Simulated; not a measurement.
Input file:

```
crystal:
  periodic: [false, false, false]
  atoms:
    - { symbol: C, position_ang: [0.15264, 1.12151, -0.48119] }
    - { symbol: Si, position_ang: [-0.43124, -0.34883, 0.57766] }
    - { symbol: B, position_ang: [-0.18133, -0.33422, 2.41076] }
    - { symbol: F, position_ang: [0.5512, -0.94425, 3.3155] }
    - { symbol: H, position_ang: [-0.60811, 1.89543, -0.53766] }
    - { symbol: H, position_ang: [0.38383, 0.80827, -1.49606] }
    - { symbol: H, position_ang: [1.0492, 1.57169, -0.06146] }
    - { symbol: H, position_ang: [-1.67195, -0.82302, -0.05263] }
basis:
  gaussian: { orbitals: def2-SVP }
hamiltonian:
  xc: b3lyp
  dispersion: d4
relax:
  f_tol: 0.015
  max_steps: 40
output:
  orbitals: {}
```

Command:

```sh
dft run input.yaml --threads 1 --pin off --max-ram 2048MiB --backend cpu --events-out ev --progress --plain --runs-dir out
```

The fields are those of the relaxed geometry.

These are results of RKS B3LYP-D4/def2-SVP, not measurements.

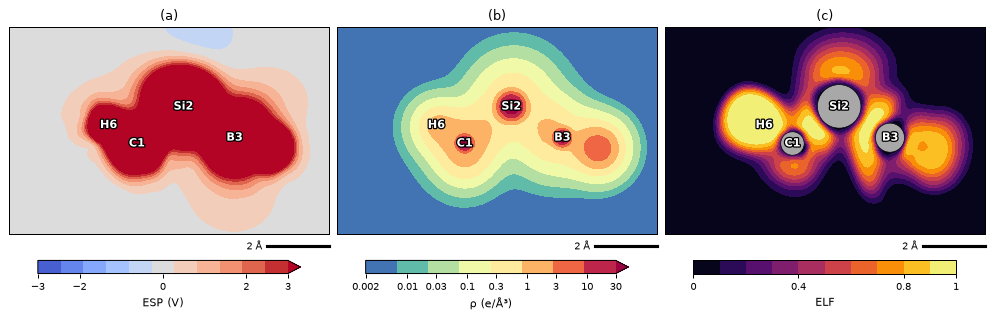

CH4BFSi. (a) molecular electrostatic potential; (b) total electron density; (c) electron localisation function on the plane of atoms C1, Si2 and B3. Grey discs cover the atomic cores in the ELF map.

**What does the map show?**

Atoms in the plane: C, Si, B and H.
C–Si (1.92 Å): ρ at the midpoint is about 0.87 e/Å³; the ELF peaks at about 0.95 between the atoms, as expected for localised, covalent bonding.
Si–B (1.92 Å): ρ at the midpoint is about 0.75 e/Å³; the ELF peaks at about 0.95 between the atoms, as expected for localised, covalent bonding.
C–H (1.10 Å): ρ is about 1.9 e/Å³ halfway; the ELF climbs to about 1 towards the hydrogen, as it does in any bond to H; a covalent bond by its length.
The ELF also peaks beside F4, away from the bonds: lone-pair regions.
Outside the dense part of the molecule the potential is most negative (−0.4 V) near H8, which lies off the plane.

Run time: the B3LYP-D4/def2-SVP relaxation behind this (8 atoms in its input) needed 44 s on one thread of Arm Neoverse N1, with a peak memory of 0.15 GiB. The host was shared with other jobs. The program was a development build.
